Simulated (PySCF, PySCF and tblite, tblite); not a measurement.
# C9H7N: a path driven as a shift of bonds, and NMR exchange, part 2 of 2

PySCF and tblite. Atoms count from 0. Earlier steps stand in the parts before.

## Step 9: Shieldings, start: PBE0/pcSseg-1

What the job is given:

```
{"job": {"kind": "nmr", "xc": "PBE0", "basis": "pcSseg-1", "pop": false}, "charge": 0, "multiplicity": 1}
N      3.305644    -2.770937    -0.572277
C      2.331337    -2.140697    -0.587079
C      1.153140    -1.342863    -0.616241
C      0.101631    -1.460689     0.229230
C     -1.048948    -0.601270    -0.247404
C     -1.770972    -1.624554    -1.113030
C     -1.330461    -1.555336    -2.382471
C     -0.396794    -0.432193    -2.553286
C      0.887919    -0.318758    -1.646735
C     -0.395909     0.348013    -1.275706
H      0.018732    -2.200336     1.027477
H     -1.650133    -0.130977     0.543026
H     -2.411921    -2.405589    -0.699041
H     -1.584803    -2.257484    -3.178098
H     -0.293320     0.059623    -3.523023
H      1.720047     0.227204    -2.094914
H     -0.516755     1.432368    -1.227911
```

Output:

```text
coarse grid: 15176 points
cycle   1  E = -401.1909513186  dE =  1.921e+00  |g| = 4.550e-01  |ddm| = 4.104e+00
cycle   2  E = -401.0641419695  dE =  1.268e-01  |g| = 8.965e-01  |ddm| = 1.353e+00
cycle   3  E = -401.2411473292  dE = -1.770e-01  |g| = 1.458e-01  |ddm| = 8.986e-01
cycle   4  E = -401.2457056479  dE = -4.558e-03  |g| = 5.230e-02  |ddm| = 1.982e-01
cycle   5  E = -401.2463142602  dE = -6.086e-04  |g| = 1.202e-02  |ddm| = 7.415e-02
cycle   6  E = -401.2463455644  dE = -3.130e-05  |g| = 4.484e-03  |ddm| = 1.778e-02
cycle   7  E = -401.2463500857  dE = -4.521e-06  |g| = 1.644e-03  |ddm| = 5.731e-03
final grid: 149472 points
cycle   8  E = -401.3064264648  dE = -3.742e-05  |g| = 8.452e-03  |ddm| = 5.428e-02
cycle   9  E = -401.3064088297  dE =  1.764e-05  |g| = 1.208e-02  |ddm| = 2.381e-02
cycle  10  E = -401.3064440710  dE = -3.524e-05  |g| = 2.078e-03  |ddm| = 1.387e-02
cycle  11  E = -401.3064451517  dE = -1.081e-06  |g| = 5.248e-04  |ddm| = 2.430e-03
cycle  12  E = -401.3064452138  dE = -6.209e-08  |g| = 1.481e-04  |ddm| = 6.558e-04
cycle  13  E = -401.3064452170  dE = -3.136e-09  |g| = 9.159e-05  |ddm| = 1.864e-04
cycle  14  E = -401.3064452187  dE = -1.771e-09  |g| = 2.281e-05  |ddm| = 8.569e-05
cycle  15  E = -401.3064452188  dE = -1.186e-10  |g| = 4.280e-06  |ddm| = 2.782e-05
converged SCF energy = -401.3064452188

GIAO shielding tensors (ppm)
atom      isotropic    diamagn.    paramagn.     s11        s22        s33       span
  0 N      -53.793     339.958    -393.751   -216.505   -183.496    238.622    455.127
  1 C       62.921     255.888    -192.967    -56.167    -50.054    294.984    351.151
  2 C       73.768     255.188    -181.420     -8.167     81.708    147.763    155.930
  3 C       33.535     248.925    -215.390    -65.493     17.913    148.185    213.678
  4 C      127.220     236.491    -109.270    112.133    129.667    139.860     27.727
  5 C       48.673     254.728    -206.055    -42.656     35.110    153.564    196.221
  6 C       50.853     252.210    -201.356    -44.333     47.353    149.540    193.873
  7 C      139.874     260.878    -121.004     99.688    143.637    176.296     76.608
  8 C      137.512     248.805    -111.293     99.283    137.145    176.107     76.825
  9 C      133.401     236.935    -103.534     92.469    127.396    180.337     87.868
 10 H       24.978      30.769      -5.790     22.319     24.546     28.070      5.751
 11 H       28.150      28.623      -0.473     23.792     24.583     36.075     12.283
 12 H       25.539      28.882      -3.343     22.278     25.803     28.536      6.258
 13 H       25.725      28.352      -2.626     23.103     25.509     28.564      5.461
 14 H       28.430      31.909      -3.479     22.128     26.284     36.877     14.749
 15 H       28.341      31.165      -2.823     22.061     26.864     36.099     14.038
 16 H       28.366      29.082      -0.716     22.594     25.479     37.024     14.429
```

Run time: 60 s. Hardware: 1 thread of Arm Neoverse N1, shared host; peak memory 0.95 GiB.

This run: HOMO -7.22 eV, LUMO -1.37 eV; dipole 4.72 D.

## Step 10: Shieldings, saddle of leg 1: PBE0/pcSseg-1

What the job is given:

```
{"job": {"kind": "nmr", "xc": "PBE0", "basis": "pcSseg-1", "pop": false}, "charge": 0, "multiplicity": 1}
N      3.353670    -1.814787     0.581780
C      2.412849    -1.136014     0.564114
C      1.267333    -0.289567     0.557565
C      0.095980    -0.530354     1.285874
C     -0.946709     0.472354     0.929076
C     -1.488645    -0.680629     0.144639
C     -1.204292    -0.527291    -1.209765
C     -0.493860     0.650544    -1.425175
C      1.096332     0.809030    -0.293262
C     -0.272761     1.374662    -0.134719
H     -0.014693    -1.280105     2.067672
H     -1.553081     0.936810     1.716006
H     -2.092064    -1.474157     0.584598
H     -1.417187    -1.272759    -1.976815
H     -0.202489     1.052625    -2.395410
H      1.874544     1.248935    -0.915420
H     -0.414929     2.460702    -0.080759
```

Output:

```text
coarse grid: 15176 points
cycle   1  E = -401.1795785468  dE =  1.907e+00  |g| = 4.485e-01  |ddm| = 4.085e+00
cycle   2  E = -401.0528655570  dE =  1.267e-01  |g| = 8.931e-01  |ddm| = 1.337e+00
cycle   3  E = -401.2283128648  dE = -1.754e-01  |g| = 1.454e-01  |ddm| = 8.955e-01
cycle   4  E = -401.2330432003  dE = -4.730e-03  |g| = 4.914e-02  |ddm| = 1.988e-01
cycle   5  E = -401.2335900824  dE = -5.469e-04  |g| = 1.071e-02  |ddm| = 6.602e-02
cycle   6  E = -401.2336148205  dE = -2.474e-05  |g| = 3.440e-03  |ddm| = 1.561e-02
cycle   7  E = -401.2336173660  dE = -2.545e-06  |g| = 1.226e-03  |ddm| = 4.168e-03
final grid: 149472 points
cycle   8  E = -401.2938305474  dE = -4.207e-05  |g| = 8.018e-03  |ddm| = 5.971e-02
cycle   9  E = -401.2938200416  dE =  1.051e-05  |g| = 1.042e-02  |ddm| = 2.125e-02
cycle  10  E = -401.2938469464  dE = -2.690e-05  |g| = 1.447e-03  |ddm| = 1.273e-02
cycle  11  E = -401.2938474652  dE = -5.188e-07  |g| = 5.767e-04  |ddm| = 2.238e-03
cycle  12  E = -401.2938475416  dE = -7.645e-08  |g| = 2.017e-04  |ddm| = 7.317e-04
cycle  13  E = -401.2938475494  dE = -7.825e-09  |g| = 7.812e-05  |ddm| = 2.135e-04
cycle  14  E = -401.2938475507  dE = -1.241e-09  |g| = 2.202e-05  |ddm| = 7.220e-05
cycle  15  E = -401.2938475508  dE = -1.130e-10  |g| = 5.203e-06  |ddm| = 2.517e-05
converged SCF energy = -401.2938475508

GIAO shielding tensors (ppm)
atom      isotropic    diamagn.    paramagn.     s11        s22        s33       span
  0 N      -51.235     340.045    -391.280   -220.161   -178.019    244.475    464.635
  1 C       63.078     256.092    -193.014    -56.753    -50.507    296.494    353.247
  2 C       86.299     251.771    -165.472     32.852     73.954    152.091    119.239
  3 C       91.837     248.201    -156.364     22.861     98.708    153.942    131.081
  4 C      131.315     246.120    -114.805    115.799    132.383    145.764     29.964
  5 C       97.314     252.790    -155.476     32.256    102.410    157.276    125.020
  6 C       59.916     247.315    -187.399     -5.036     28.110    156.675    161.711
  7 C       97.352     252.799    -155.447     32.357    102.465    157.234    124.877
  8 C       91.760     248.213    -156.453     22.796     98.648    153.836    131.040
  9 C      131.295     246.124    -114.829    115.789    132.345    145.750     29.961
 10 H       26.199      30.834      -4.635     19.633     26.950     32.015     12.381
 11 H       28.742      30.739      -1.997     22.758     23.934     39.533     16.775
 12 H       26.436      30.549      -4.113     19.687     26.773     32.849     13.162
 13 H       26.199      28.834      -2.635     21.752     25.702     31.142      9.389
 14 H       26.435      30.543      -4.108     19.679     26.773     32.853     13.175
 15 H       26.193      30.831      -4.638     19.628     26.947     32.003     12.375
 16 H       28.740      30.741      -2.001     22.755     23.934     39.530     16.775
```

Run time: 60 s. Hardware: 1 thread of Arm Neoverse N1, shared host; peak memory 0.94 GiB.

Key values: HOMO -6.64 eV, LUMO -1.13 eV; dipole 4.99 D.

## Step 11: Kinetics and line shapes

What the job is given:

```
{"job": {"smiles": "N#CC1=CC2C=CC3C1C23", "charge": 0, "mult": 1, "motion": "shift", "what": "Cope rearrangement", "atoms": [3, 2, 8, 7, 6, 5], "drives": [{"terms": [["d", [8, 7], 1], ["d", [3, 5], -1]], "neg": true, "n": 14}], "study": "path", "level": {"kind": "nmr", "xc": "PBE0", "basis": "pcSseg-1"}, "fields": [400, 800, 900], "first": 4, "seed": 426, "refine": {"xc": "PBE0", "basis": "def2-SVP"}, "kind": "path"}, "charge": 0, "multiplicity": 1}
N      3.272033    -2.741561    -0.591115
C      2.300811    -2.130180    -0.610555
C      1.124578    -1.366679    -0.643291
C      0.073797    -1.477151     0.194389
C     -1.047855    -0.578300    -0.247252
C     -1.721116    -1.633201    -1.098184
C     -1.287830    -1.567579    -2.359445
C     -0.387460    -0.431123    -2.541470
C      0.879196    -0.321638    -1.645939
C     -0.400628     0.361218    -1.264963
H     -0.028431    -2.191095     0.992633
H     -1.649694    -0.128376     0.537469
H     -2.361440    -2.384805    -0.672879
H     -1.545006    -2.240690    -3.157559
H     -0.298191     0.029036    -3.514046
H      1.719107     0.197340    -2.083460
H     -0.523436     1.430307    -1.211813
```

Output:

```text
stationary points (kcal/mol above the start)
  n  kind          group   xTB      DFT    lowest mode
  0  minimum      C1       0.00     0.00     103.7
  1  saddle       Cs       4.38     8.27    -252.0
  2  minimum      C1       0.00     0.00     103.6

GFN2-xTB energies: T/K, barrier G, reaction G (kcal/mol), k forward, k back (1/s)
 150.00     3.49     0.00   2.59e+07    2.6e+07
 200.00     3.53     0.00   5.83e+08   5.83e+08
 250.00     3.58     0.00   3.87e+09   3.87e+09
 298.15     3.64     0.00   1.33e+10   1.33e+10
 350.00     3.71     0.00    3.5e+10    3.5e+10
 400.00     3.80     0.00   7.04e+10   7.04e+10
 500.00     3.98     0.00    1.9e+11    1.9e+11

PBE0-D3(BJ)/def2-SVP energies: T/K, barrier G, reaction G (kcal/mol), k forward, k back (1/s)
 150.00     7.62    -0.00       24.9       24.9
 200.00     7.66    -0.00   1.79e+04   1.79e+04
 250.00     7.71    -0.00   9.49e+05   9.49e+05
 298.15     7.77    -0.00   1.25e+07   1.25e+07
 350.00     7.84     0.00   9.22e+07   9.22e+07
 400.00     7.93     0.00    3.9e+08    3.9e+08
 500.00     8.11     0.00   2.97e+09   2.97e+09

PBE0/pcSseg-1 + D3(BJ) energies: T/K, barrier G, reaction G (kcal/mol), k forward, k back (1/s)
 150.00     7.37    -0.00       56.5       56.5
 200.00     7.41    -0.00    3.3e+04    3.3e+04
 250.00     7.47    -0.00   1.55e+06   1.55e+06
 298.15     7.53    -0.00   1.89e+07   1.89e+07
 350.00     7.60     0.00   1.31e+08   1.31e+08
 400.00     7.68     0.00    5.3e+08    5.3e+08
 500.00     7.87     0.00    3.8e+09    3.8e+09
```

Barriers by level (kcal/mol; entropies in cal/(mol K)). Zero-point and thermal terms come from xTB in every row. ΔG‡ leaves symmetry out; the rate counts one path; effective ΔG‡, where given, is the barrier that would give that rate by Eyring's equation alone:

| level | ΔE‡ | with zero-point | ΔH‡ | ΔS‡ | ΔG‡ (298 K) | ΔE of reaction | k at 298 K (1/s) | effective ΔG‡ |
| --- | --- | --- | --- | --- | --- | --- | --- | --- |
| GFN2-xTB | 4.38 | 3.44 | 3.22 | -1.4 | 3.64 | 0.00 | 1.3e+10 | 3.64 |
| PBE0-D3(BJ)/def2-SVP | 8.51 | 7.57 | 7.35 | -1.4 | 7.77 | 0.00 | 1.2e+07 | 7.77 |
| PBE0/pcSseg-1 + D3(BJ) | 8.27 | 7.33 | 7.11 | -1.4 | 7.53 | 0.00 | 1.9e+07 | 7.53 |

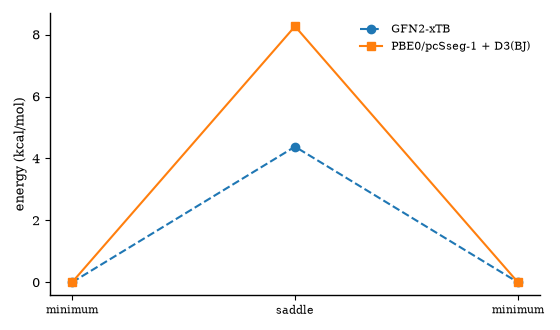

The xTB stationary points, at both levels.

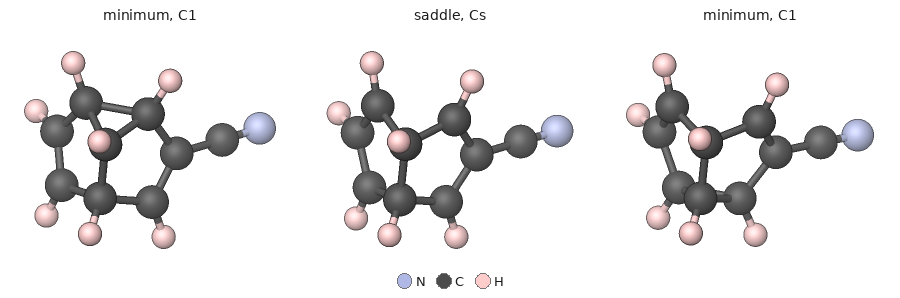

The stationary points in order.

Sites that the driver pairs across this motion, and where their lines would merge (no couplings; faster rotations or exchange between molecules can average them sooner):

| nucleus | sites: shielding (ppm) | proton frequency (MHz) | spread (Hz) | coalescence (K) | lines at 298 K |
| --- | --- | --- | --- | --- | --- |
| ¹³C | C3: 33.5; C8: 137.5 | 400 | 10460 | 196 | 1 |
| ¹³C | C3: 33.5; C8: 137.5 | 800 | 20920 | 204 | 1 |
| ¹³C | C3: 33.5; C8: 137.5 | 900 | 23536 | 205 | 1 |
| ¹³C | C5: 48.7; C7: 139.9 | 400 | 9175 | 195 | 1 |
| ¹³C | C5: 48.7; C7: 139.9 | 800 | 18350 | 202 | 1 |
| ¹³C | C5: 48.7; C7: 139.9 | 900 | 20644 | 204 | 1 |
| ¹H | H10: 24.98; H15: 28.34 | 400 | 1345 | 178 | 1 |
| ¹H | H10: 24.98; H15: 28.34 | 800 | 2690 | 184 | 1 |
| ¹H | H10: 24.98; H15: 28.34 | 900 | 3027 | 185 | 1 |
| ¹H | H12: 25.54; H14: 28.43 | 400 | 1156 | 176 | 1 |
| ¹H | H12: 25.54; H14: 28.43 | 800 | 2313 | 182 | 1 |
| ¹H | H12: 25.54; H14: 28.43 | 900 | 2602 | 183 | 1 |

## Step 12: What came out

What follows sums up all 2 parts.

```
                        quantity                              value
barrier (PBE0/pcSseg-1 + D3(BJ))   ΔE‡ 8.3, ΔG‡(298 K) 7.5 kcal/mol
              barrier (GFN2-xTB)                   ΔE‡ 4.4 kcal/mol
                   rate at 298 K                        1.9e+07 s⁻¹
                 end of the path  the start, renumbered or mirrored
           coalescence of ¹³C C3                   205 K at 900 MHz
```

In words: DFT puts the top 8.3 kcal/mol above the start (xTB: 4.4); the rate from the DFT barrier is 1.9e+07 s⁻¹ at 298 K. An error of 1.4 kcal/mol changes that rate tenfold. The ¹³C lines of C3 and its partners, 23536 Hz apart at 900 MHz, merge at 205 K, so by this path alone the exchange at 298 K is fast for them; other paths were not followed.
